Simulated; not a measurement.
# V2O5: a closer look at a trial structure

The task, for V2O5: see whether it has a gap, which orbitals make up the states near it and how charge is shared, tighten the relaxation and test it by its phonons.

Computed with an electronic-structure code (DFT PBE, scalar-relativistic, plane waves, PAW, unless a step's input says otherwise).

### Step 1. Starting point

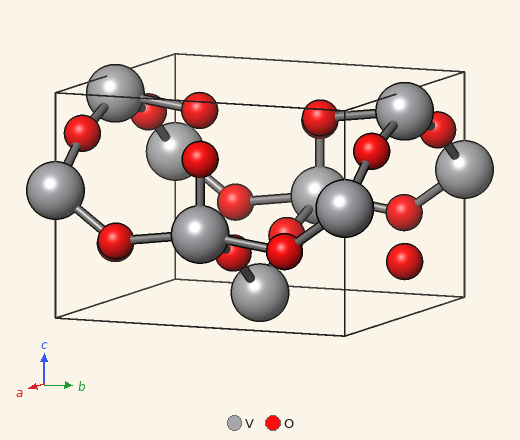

Start, viewed slightly off an axis; vanadium grey, oxygen red. Atoms on the faces are drawn again on the opposite ones. The cell drawn here is the conventional one.

As a file:

```cif
data_structure
_symmetry_space_group_name_H-M 'P 1'
_symmetry_Int_Tables_number 1
_cell_length_a 5.1424
_cell_length_b 5.1424
_cell_length_c 5.1424
_cell_angle_alpha 104.985
_cell_angle_beta 99.896
_cell_angle_gamma 124.721
_cell_volume 98.86
loop_
_atom_site_label
_atom_site_type_symbol
_atom_site_fract_x
_atom_site_fract_y
_atom_site_fract_z
_atom_site_occupancy
V1 V 0.56663 0.56663 0.00000 1
V2 V 0.91162 0.41162 0.50000 1
O1 O 0.78143 0.55666 0.77523 1
O2 O 0.56718 0.35862 0.20856 1
O3 O 0.15005 0.35862 0.79144 1
O4 O 0.24455 0.74455 0.50000 1
O5 O 0.78143 0.00620 0.22477 1
```

It is the end of an earlier relaxation with the same method, from a generated guess; it is a trial structure. At a tolerance of 0.02 Å it has space group Imm2 (No. 44); it has 14.12 Å³/atom, an uncorrected energy of -2.31 eV/atom over the elements.

### Step 2. Static run: bands, density of states and charges

input.yaml reads:

```yaml
crystal:
  lattice:
    - [-3.1310080419, 3.3090382786, 2.3855831155]
    - [3.1310080419, -3.3090382786, 2.3855831155]
    - [3.1310080419, 3.3090382786, -2.3855831155]
  atoms:
    - { symbol: V, position: [0.5666287982, 0.5666287982, 0.0] }
    - { symbol: V, position: [0.9116191751, 0.4116191751, 0.5] }
    - { symbol: O, position: [0.7814333427, 0.5566640035, 0.7752306608] }
    - { symbol: O, position: [0.5671816348, 0.3586171021, 0.2085645327] }
    - { symbol: O, position: [0.1500525694, 0.3586171021, 0.7914354673] }
    - { symbol: O, position: [0.2445519447, 0.7445519447, 0.5] }
    - { symbol: O, position: [0.7814333427, 0.0062026819, 0.2247693392] }
basis:
  ecutwfc: 420
kpoints:
  mp_grid: { grid: [8, 8, 8] }
  band_path:
    path:
      - [[0.0, 0.0, 0.0], [0.5, -0.5, 0.5], [0.47382304, -0.47382304, 0.52617696]]
      - [[-0.47382304, 0.47382304, 0.47382304], [0.0, 0.0, 0.0], [0.37993481, 0.37993481, -0.37993481]]
      - [[0.62006519, -0.37993481, 0.37993481], [0.5, -0.5, 0.5]]
      - [[0.0, 0.0, 0.0], [0.0, 0.5, 0.0], [0.25, 0.25, 0.25], [0.5, 0.0, 0.0], [0.0, 0.0, 0.0], [0.0, 0.0, 0.5], [0.25, 0.25, 0.25]]
    npoints: 14
hamiltonian:
  xc: pbe
scf:
  occupations: { method: gaussian, width: 0.02 }
  n_extra_bands: 17
output:
  forces: true
  stress: true
  eigenvalues: true
  populations: true
  dos: { projected: true, de: 0.02, nscf_kmesh: { grid: [12, 12, 12] } }
  bader: true
```

Launch:

```console
> dft run input.yaml --threads 1 --pin off --max-ram 2560MiB --backend cpu --events-out ev --progress --plain --runs-dir out
```

The log of the run:

```text
Warning: RAYON_NUM_THREADS=1 ignored (pool sized by the plan → 1); use --threads N
scf.n_extra_bands = 17 over 28 filled bands (N_el = 56.0): the run solves 45 bands
Engine: dft, x86_64-unknown-linux-gnu
Pseudopotentials: kind: paw
Pseudopotential: V, paw, valence charge 13, recommended cutoff 420 eV (normal), V.paw
Pseudopotential: O, paw, valence charge 6, recommended cutoff 420 eV (normal), O.paw
Functional definition: PBE
  parameter kappa = 0.804
  parameter beta = 0.06672455060314922
  exchange = pbe_x(kappa = kappa, mu = beta*pi^2/3)
  correlation = pbe_c(beta = beta)
Crystal: 7 atoms, lattice volume = 98.865 Å³
Basis set: ecut = 420 eV, 1935 PW (Γ), exchange–correlation on 72×72×72 points (8 copies of the dense FFT grid, shifted against one another)
Bands: 45, of which v1, the nominal top of the filled ones, is band 28 counted from 1 (27 counted from 0)
Symmetry: 4 space group operations
Space group: Imm2 (ITA 44), of the structure as read, at distance tolerance 4.6e-5 Å
k-points: 95 of 512 (time reversal used)
Non-local potential: V, projectors of the file, l = 0: 3, l = 1: 2, l = 2: 3, l = 3: 1
Non-local potential: O, projectors of the file, l = 0: 2, l = 1: 2, l = 2: 1
PAW form: soft (Blöchl's): semilocal exchange-correlation on the pseudo side does not see the compensation charge
PAW one-centre angular grid: V, 590 points (default); XC on 64 Gauss nodes
PAW one-centre angular grid: O, 110 points (default); XC on 64 Gauss nodes
Initial density: superposition of atomic densities (neutral atoms: chi_scale 0, normalization atom), corrected by the library's trained network
Initial wavefunctions: pseudopotential atomic-orbital guess
Functional: x = pbe(κ = 0.804, μ = 0.2195149727645171), c = pbe(β = 0.06672455060314922)
SCF iter   1: F=—  HF=-8665.805362 eV  |F-HF|=—  |Δ(HF+E_count)|=         —  Δρ=6.59e-3  dr2=4.02e-2  ethr=1.77e-3  ⟨swp⟩=5.9  Hψ=16177  notcnv=0  defer=428
preconditioner: auto → none  [insulator: Δε(μ)=1.283 eV  Ē_g=13.553 eV  σ=0.020 eV  W_gap=1.00  n_scr=16 (ndim 8)  ℏωp=23.6 eV  f_vac=0.197  D(μ)=0.00/eV (n_scr^D=0)  ε∞_Penn≈4.0]
SCF iter   2: F=—  HF=-8665.839430 eV  |F-HF|=—  |Δ(HF+E_count)|=   3.41e-2  Δρ=1.68e-2  dr2=3.33e-1  ethr=7.18e-5  ⟨swp⟩=3.0  Hψ=9366  notcnv=0  defer=951
SCF iter   3: F=—  HF=-8665.804843 eV  |F-HF|=—  |Δ(HF+E_count)|=   3.46e-2  Δρ=3.44e-3  dr2=1.34e-2  ethr=7.18e-5  ⟨swp⟩=2.2  Hψ=6480  notcnv=0  defer=951
SCF iter   4: F=—  HF=-8665.804574 eV  |F-HF|=—  |Δ(HF+E_count)|=   2.69e-4  Δρ=2.18e-3  dr2=6.24e-3  ethr=2.40e-5  ⟨swp⟩=2.0  Hψ=5413  notcnv=0  defer=951
SCF iter   5: F=—  HF=-8665.803888 eV  |F-HF|=—  |Δ(HF+E_count)|=   6.86e-4  Δρ=9.07e-4  dr2=8.06e-4  ethr=1.11e-5  ⟨swp⟩=2.2  Hψ=5173  notcnv=0  defer=951
SCF iter   6: F=—  HF=-8665.803814 eV  |F-HF|=—  |Δ(HF+E_count)|=   7.42e-5  Δρ=2.43e-4  dr2=1.98e-5  ethr=1.44e-6  ⟨swp⟩=2.0  Hψ=4112  notcnv=0  defer=951
SCF iter   7: F=—  HF=-8665.803824 eV  |F-HF|=—  |Δ(HF+E_count)|=   1.03e-5  Δρ=1.11e-4  dr2=6.83e-6  ethr=3.54e-8  ⟨swp⟩=2.5  Hψ=6301  notcnv=0  defer=951
SCF iter   8: F=—  HF=-8665.803828 eV  |F-HF|=—  |Δ(HF+E_count)|=   3.24e-6  Δρ=4.41e-5  dr2=8.35e-7  ethr=1.22e-8  ⟨swp⟩=2.0  Hψ=4748  notcnv=0  defer=951
SCF iter   9: F=-8665.803828 eV  HF=-8665.803828 eV  |F-HF|=2.52e-8  |Δ(HF+E_count)|=   6.81e-7  Δρ=1.32e-5  dr2=7.42e-8  ethr=1.79e-10  ⟨swp⟩=8.4  Hψ=19466  notcnv=0
SCF 1 converged in 9 iterations: F = -8665.803828 eV  dr2 = 7.42e-8
NSCF: frozen V_eff on 158 k-points
NSCF: frozen V_eff on 280 k-points
SCF converged after 9 iterations
Free energy (F): -8665.803828 eV
Harris-Foulkes:  -8665.803828 eV  (|F-HF|=2.52e-8)
Internal energy: -8665.803828 eV  (E = F + TS)
E sigma→0 (E₀):  -8665.803828 eV
Fermi energy:    4.077538 eV
--- Per-component energies (eV) ---
  E_band       = -766.480044
  E_kinetic    = 1539.995023
  E_local      = -5650.465227  (includes V_loc(G=0)·N_el)
  E_nonlocal   = 136.765906
  E_hartree    = 2282.558057
  E_xc         = -626.139269
  E_vxc        = -796.113023  (∫ρ·V_xc dr)
  E_paw        = -3007.856877  (= ΣΔE_a)
  E_vpaw       = -561.796241  (= ΣTr[D̂ρ^β])
  E_aug_tail   = 0.012650  (compensation charges beyond the density's cutoff)
  E_ewald      = -3340.674092
  E_smearing   = -0.000000  (= −TS)
  E_closure    = -0.000000  (closes the sum)
  Σ components = -8665.803828   (vs F -8665.803828, Δ=0.00e0)
--- Forces (eV/Å), atoms counted from 1 ---
  atom   1  V     -0.00000000     0.00000000     0.00341292
  atom   2  V     -0.00000000     0.00000000    -0.00418533
  atom   3  O      0.00317599     0.00000000     0.00348966
  atom   4  O      0.00000000     0.00874952    -0.00294523
  atom   5  O      0.00000000    -0.00874952    -0.00294523
  atom   6  O     -0.00000000     0.00000000    -0.00054902
  atom   7  O     -0.00317599     0.00000000     0.00348966
  max |Σ_I F_I| component: 2.33e-4 eV/Å
--- Stress (GPa, compression-positive) ---
       -0.004177       0.000000       0.000000
        0.000000      -0.020666       0.000000
        0.000000       0.000000      -0.032035
  P = ⅓ Tr σ = -0.0190 GPa (-0.190 kbar)
--- Band table (eV; the first three rows and the last of 95) ---
  k-point 0: bands = ["-61.0238", "-60.6736", "-35.0343", "-34.8884", "-34.8346", "-34.6501", "-34.5769", "-34.5682", "-13.8757", "-12.9619", "-12.8815", "-12.7750", "-12.7635", "-1.0972", "-0.7363", "-0.6639", "-0.4841", "-0.1148", "0.3315", "0.6565", "0.7634", "0.8129", "1.1205", "1.7030", "1.8511", "2.4265", "2.8128", "3.4473", "4.7078", "6.2211", "6.4599", "7.0131", "7.0866", "7.3990", "8.6050", "8.7867", "8.7881", "9.4206", "10.1927", "15.6077", "16.1526", "16.6861", "17.7064", "17.7901", "17.8172"]
  k-point 1: bands = ["-61.0238", "-60.6736", "-35.0344", "-34.8883", "-34.8338", "-34.6497", "-34.5781", "-34.5685", "-13.8411", "-12.9853", "-12.8791", "-12.7962", "-12.7593", "-1.1342", "-0.7971", "-0.6512", "-0.4352", "-0.1005", "0.2434", "0.7145", "0.8371", "0.8998", "1.1801", "1.6188", "1.8341", "2.3725", "2.7778", "3.4088", "4.8089", "6.1833", "6.3940", "7.1039", "7.2009", "7.3419", "8.2622", "8.6750", "9.0481", "9.4632", "10.3909", "15.3849", "16.0261", "16.7398", "17.5907", "17.7509", "17.9411"]
  k-point 2: bands = ["-61.0238", "-60.6736", "-35.0345", "-34.8880", "-34.8318", "-34.6485", "-34.5810", "-34.5693", "-13.7432", "-13.0643", "-12.8788", "-12.8236", "-12.7599", "-1.2205", "-0.9056", "-0.5737", "-0.3655", "-0.1063", "0.1735", "0.7878", "0.8963", "1.1860", "1.2979", "1.3299", "1.9033", "2.2660", "2.7043", "3.2729", "5.0473", "6.1513", "6.3026", "7.1096", "7.2238", "7.4596", "7.9823", "8.4526", "9.0896", "9.6551", "10.9147", "14.5767", "16.1836", "16.8012", "17.4276", "17.7211", "17.8188"]
  k-point 94: bands = ["-61.0238", "-60.6736", "-35.0345", "-34.8896", "-34.8364", "-34.6503", "-34.5756", "-34.5675", "-13.4626", "-13.2459", "-12.9814", "-12.8054", "-12.7802", "-1.1386", "-0.7144", "-0.7062", "-0.6279", "0.0681", "0.4565", "0.4768", "0.8408", "0.8424", "1.1866", "1.5118", "1.9577", "2.4131", "2.7790", "2.8503", "5.8780", "5.9163", "6.2707", "6.9965", "7.2540", "7.3924", "8.5253", "8.5655", "8.7365", "9.0424", "14.0694", "14.1098", "14.5394", "14.5539", "16.6101", "17.7047", "18.0304"]
--- Löwdin populations: 7 sites ---
  site symbol       q [e]
     0      V     11.5853
     1      V     11.5875
     2      O      6.5746
     3      O      6.5606
     4      O      6.5606
     5      O      6.3683
     6      O      6.5746
  spilling = 0.003364 (of n_electrons = 56.000000)
--- Bader charges: 7 sites ---
  site symbol  charge [e]  shift [e]
     0      V      2.2155     0.0127
     1      V      2.2353     0.0083
     2      O     -0.9510     0.0039
     3      O     -0.9243     0.0040
     4      O     -0.9243     0.0040
     5      O     -0.7001     0.0053
     6      O     -0.9510     0.0039
  estimated error of the sums over rays = 5.6e-4 e
```

Wall time 80 s (1 thread of AMD EPYC 9R45 (Zen 5), shared host); peak memory 1 GiB.

By site:

| atom | Löwdin electrons | Bader charge (e) | Bader volume (Å³) |
| --- | --- | --- | --- |
| V1 | 11.59 | +2.22 | 8.0 |
| V2 | 11.59 | +2.24 | 7.4 |
| O3 | 6.57 | -0.95 | 16.3 |
| O4 | 6.56 | -0.92 | 16.4 |
| O5 | 6.56 | -0.92 | 16.4 |
| O6 | 6.37 | -0.70 | 18.1 |
| O7 | 6.57 | -0.95 | 16.3 |

The Löwdin counts miss 0.19 of the 56 electrons, which the atomic orbitals do not span, so they are no charges.

bands.tsv at the labelled points (eV, zero at the valence-band top; the bands nearest the gap):

| point | band 25 | band 26 | band 27 | band 28 | band 29 | band 30 | band 31 | band 32 |
| --- | --- | --- | --- | --- | --- | --- | --- | --- |
| Γ | -1.60 | -1.02 | -0.63 | 0.00 | 1.26 | 2.77 | 3.01 | 3.57 |
| X | -1.49 | -1.03 | -0.67 | -0.60 | 2.43 | 2.47 | 2.82 | 3.55 |
| F0 | -1.49 | -1.02 | -0.67 | -0.60 | 2.43 | 2.46 | 2.82 | 3.54 |
| Σ0 | -1.49 | -1.02 | -0.67 | -0.60 | 2.43 | 2.46 | 2.82 | 3.54 |
| Γ | -1.60 | -1.02 | -0.63 | 0.00 | 1.26 | 2.77 | 3.01 | 3.57 |
| Λ0 | -1.44 | -1.10 | -0.63 | -0.51 | 2.34 | 2.61 | 2.90 | 3.44 |
| G0 | -1.44 | -1.10 | -0.63 | -0.51 | 2.34 | 2.61 | 2.90 | 3.44 |
| X | -1.49 | -1.03 | -0.67 | -0.60 | 2.43 | 2.47 | 2.82 | 3.55 |
| Γ | -1.60 | -1.02 | -0.63 | 0.00 | 1.26 | 2.77 | 3.01 | 3.57 |
| R | -1.38 | -0.69 | -0.67 | -0.41 | 2.01 | 2.56 | 3.01 | 3.51 |
| W | -1.26 | -1.20 | -0.82 | -0.51 | 1.88 | 2.88 | 2.94 | 3.50 |
| S | -1.61 | -1.05 | -0.72 | -0.53 | 1.93 | 2.94 | 3.29 | 3.40 |
| Γ | -1.60 | -1.02 | -0.63 | 0.00 | 1.26 | 2.77 | 3.01 | 3.57 |
| T | -1.53 | -1.14 | -0.71 | -0.63 | 1.99 | 2.72 | 2.88 | 3.33 |
| W | -1.26 | -1.20 | -0.82 | -0.51 | 1.88 | 2.88 | 2.94 | 3.50 |

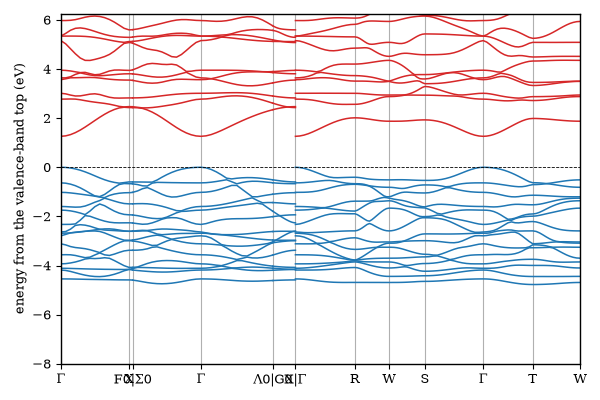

Bands along the path; filled bands blue, empty bands red. Deeper bands lie below the window drawn.

Counts of states by energy window (eV from the valence-band top), total and by projection:

```csv
from,to,total,V 3d,O 2p
-4,-3,7.92,2.11,5.60
-3,-2,6.19,1.27,4.72
-2,-1,5.63,0.59,4.90
-1,0,4.85,0.16,4.62
0,1,0.00,0.00,0.00
1,2,1.29,1.04,0.22
2,3,4.26,3.06,1.04
3,4,5.23,3.46,1.46
4,5,3.44,2.15,1.04
5,6,3.93,2.28,1.38
6,7,1.87,1.04,0.73
```

A further 31 or so states lie below the table's range.

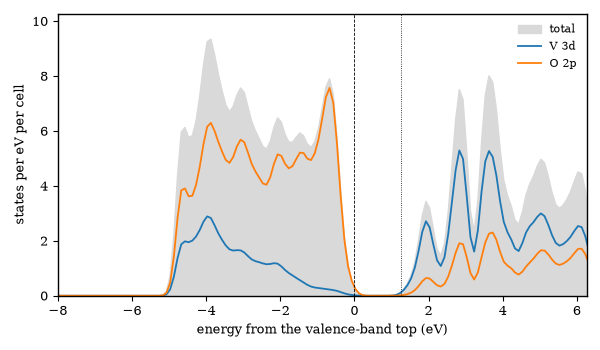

Total and projected density of states, smoothed over about 0.40 eV. The dotted line marks the lowest empty level found on the path.

(Continued in part 2 of 3.)
